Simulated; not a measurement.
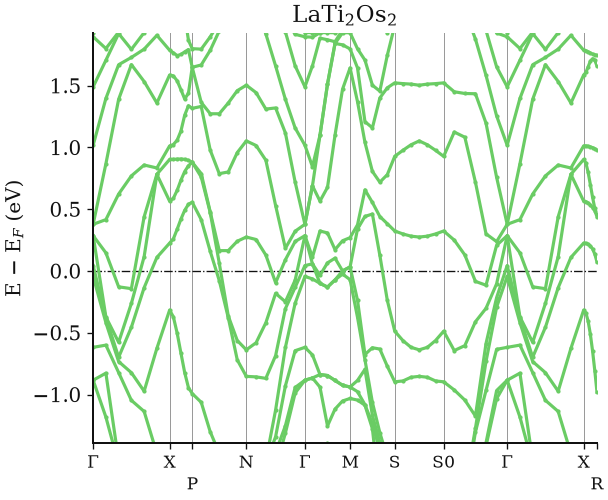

Band structure. Energies are counted from the Fermi level. The path runs straight from each named point to the next. The path has few k points, so lines between them are rough.

Which Bravais lattice do the labels of the path belong to?

Answer. A body-centred tetragonal lattice: the path Γ–X–P–N–Γ–M–S–S0–Γ–X–R runs through the special points of its Brillouin zone.

Structure: LaTi2Os2, space group I4/mmm (No. 139), 5 atoms in the cell, a structure borrowed from another compound.

DFT with PBE, PAW plane waves, no spin polarisation, 9×9×9 k mesh, 420 eV cutoff.

Metal, semiconductor or insulator?

Answer. A metal: bands cross the Fermi level along this path.

The structure was built from a prototype or by substitution, so it need not be a known phase. The atoms aren't at rest in this cell (largest force 0.3 eV/Å), so the relaxed material can differ. The cell is at 13 GPa in this functional. Spin-orbit coupling is left out, which matters for Os.

The run behind this (5 atoms in its input) took 61 s of wall time on one thread (processor not recorded). The program was a development build.
